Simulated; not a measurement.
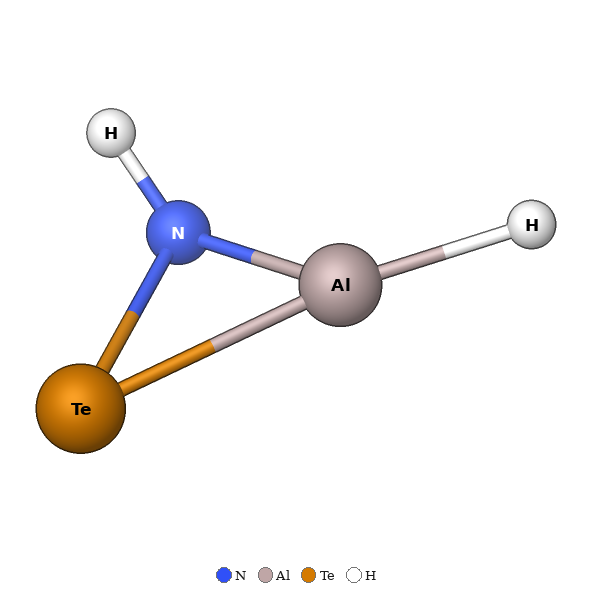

Geometry: moved along internal coordinates away from the minimum. Level of theory: RHF-CCSD(T), frozen core with filled d shells/def2-TZVPP, core potentials on Te.

> Give the T1 diagnostic at this level.

0.018.

Run time: the run behind this (5 atoms in its input) took 13 s (wall time) on 2 threads (processor not recorded). The program was a development build.
